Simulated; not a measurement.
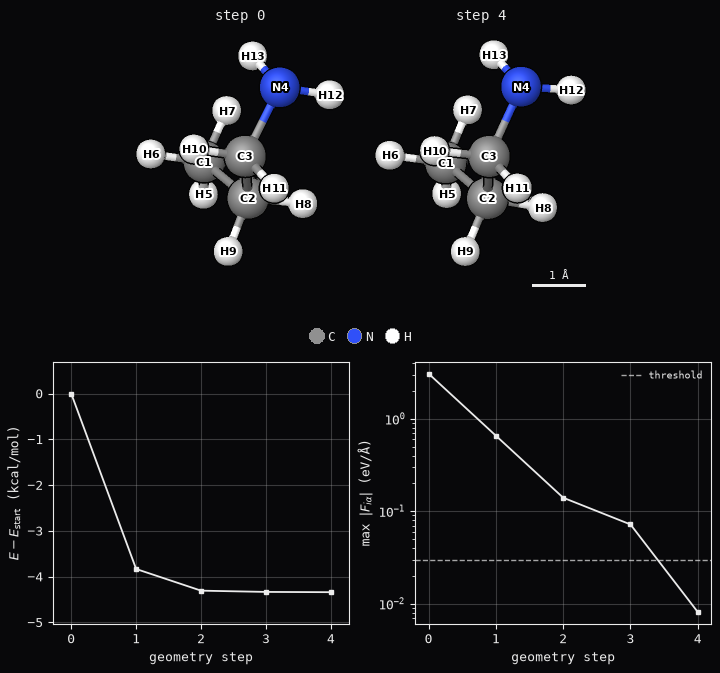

First and last geometry of a relaxation of C$_{3}$H$_{9}$N (coarse preliminary run), with the history of the run. A ball-and-stick model, seen from a free direction.

The start comes from a force field.

These are results of RKS PBE-D4/def2-SVP, not measurements. (force threshold 0.03 eV/Å; at most 200 steps)

> Did the run converge, and what did it change?

It converged. The energy falls by 4.34 kcal/mol in 4 geometry steps. Largest force component: 3.1 eV/Å at the start, 0.0081 eV/Å at the end. The largest move after the best rigid fit is that of H12, 0.095 Å. By element the largest moves are H 0.095 Å, C 0.062 Å, N 0.017 Å. Near-neighbour distances that change, for instance: C3–H10 1.046 → 1.114 Å, C1–C2 1.561 → 1.529 Å, C1–H5 1.079 → 1.108 Å, C2–C3 1.556 → 1.541 Å. Among the angles between lasting bonds that change: C2–C3–H10 113.0° → 109.0°, C2–C3–N4 113.5° → 117.0°, H12–N4–H13 108.6° → 105.5°. The run took about 22 core-seconds on a shared host.

Hardware: 4 threads of Arm Neoverse V2. The machine was shared with other jobs. The program was a development build.
